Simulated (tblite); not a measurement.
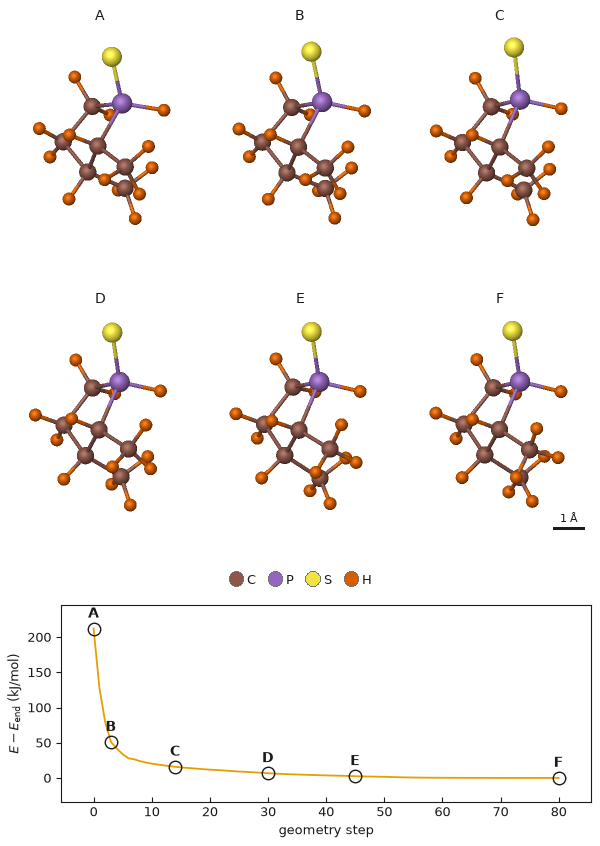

Frames of a relaxation of C6H13PS, marked on the history of the run. Style: ball-and-stick. Shown from a free direction.

These are results of GFN2-xTB geometry optimisation, gas phase in tblite, not measurements. 

### What happens along the run?

The largest move after the best rigid fit is that of an H atom, 0.88 Å. Largest moves by element: H 0.88 Å, S 0.47 Å, C 0.26 Å, P 0.21 Å. Among the contacts that change: P–S 1.709 → 1.930 Å, C–H 1.129 → 1.088 Å, C–P 1.819 → 1.853 Å, C–C 1.501 → 1.534 Å. Bond angles that change, for instance: C–P–S 107.1° → 118.3°, C–P–H 112.4° → 103.3°, C–P–H 111.9° → 104.1°. Groups turn about C–C by about 40°, C–C by about 20°. Over 80 geometry steps the energy falls by 212.0 kJ/mol. From step 0 to 3: the S atom moves most (0.19 Å), energy −160.9 kJ/mol. From step 3 to 14: the S atom moves most (0.22 Å), energy −35.1 kJ/mol. From step 14 to 30: an H atom moves most (0.36 Å), energy −9.17 kJ/mol. From step 30 to 45: an H atom moves most (0.28 Å), energy −4.20 kJ/mol. From step 45 to 80: H atoms move most (0.27 Å), energy −2.49 kJ/mol.

The GFN2-xTB geometry optimisation behind this (21 atoms in its input) needed 1.1 s on one thread of Arm Neoverse N1, with a peak memory of 0.18 GiB. The host was shared with other jobs, which can slow a run.
